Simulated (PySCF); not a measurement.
```xyz
18
charge 0, multiplicity 1
O    -1.2264    1.0058    1.9496
S    -1.1323    1.1029    0.4952
C    -2.4673    0.0673   -0.2991
C    -1.4363   -0.7440   -1.0749
C    -0.2448   -0.4170   -0.1741
C     1.0942   -0.1676   -0.8049
C     2.3366   -0.3047    0.0271
C     1.8751    1.0515   -0.4011
H    -3.1734    0.6429   -0.8892
H    -2.9827   -0.5004    0.4709
H    -1.6628   -1.8073   -1.1625
H    -1.2864   -0.3367   -2.0751
H    -0.1804   -1.1133    0.6628
H     1.1572   -0.4635   -1.8462
H     2.2106   -0.5664    1.0667
H     3.2283   -0.7180   -0.4192
H     2.4424    1.5792   -1.1516
H     1.4397    1.6957    0.3492
```

Geometry: an image of a reaction path computed with GFN2-xTB, not a minimum.

Work out the structure from the coordinates.

It has 18 atoms: 6 carbon, 10 hydrogen, 1 oxygen and 1 sulfur (C6H10OS). As SMILES it reads `O=[S@@]1CC[C@H]1C1CC1`. Independent rings (smallest set): 1 of 3 members, 1 of 4 members. Among its groups: sulfoxide. Coordination, clear cases only: 1 S trigonal pyramidal; 1 C tetrahedral.

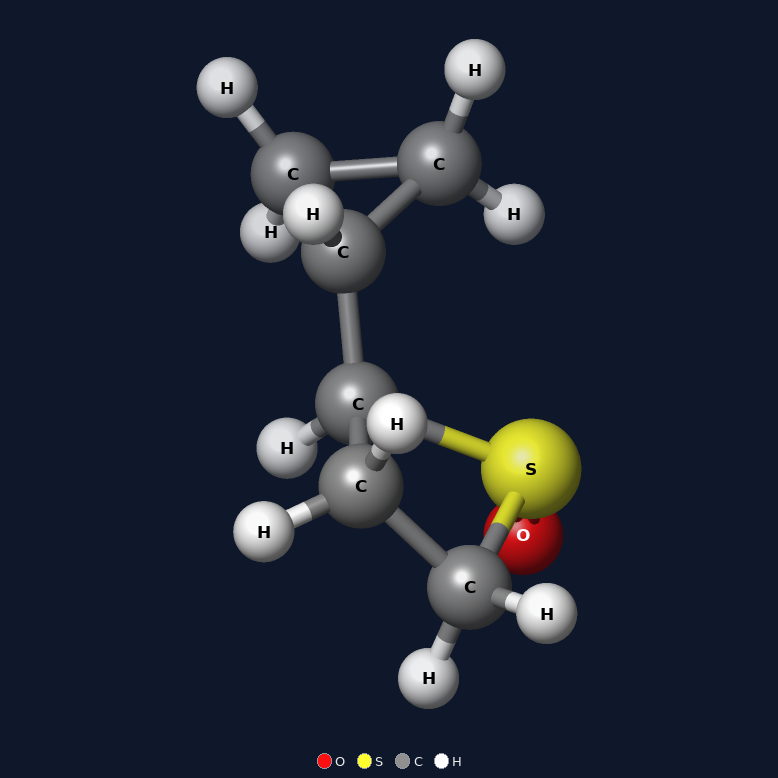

Run time: the PBE0/pcSseg-1 NMR shielding run behind this (18 atoms in its input) took 22 s of wall time on one thread of AMD EPYC 7R13, with a peak memory of 0.88 GiB. The host was shared, so the time is rough.
